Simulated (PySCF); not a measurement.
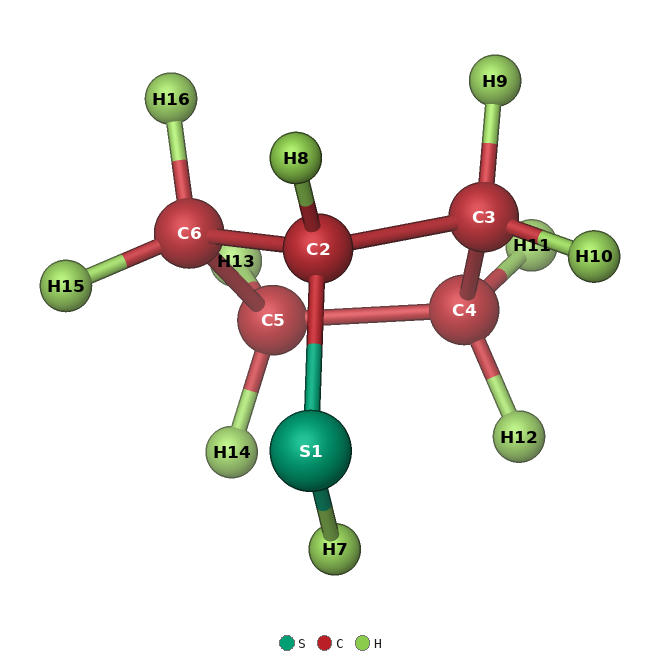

Depth is shown by fading: the farther an atom, the more it takes the colour of the background. The computed structure is the end point of a PBE0-D3(BJ)/def2-SVP optimisation. No frequency run is at hand to confirm it as a minimum.

What is the conformation of the ring C2–C3–C4–C5–C6?

It is an envelope, with C2 as the flap. The Cremer–Pople amplitude Q is 0.41 Å.

Give the torsion angles round the ring, beginning with the bond from its second to its third atom.

25°, 0°, −25°, 40°, −40°.

Timing: the PBE0-D3(BJ)/def2-SVP geometry optimisation behind this (16 atoms in its input) took 93 s on one thread of Intel Xeon Platinum 8259CL, with a peak memory of 0.62 GiB. The host was shared with other jobs, which can slow a run.
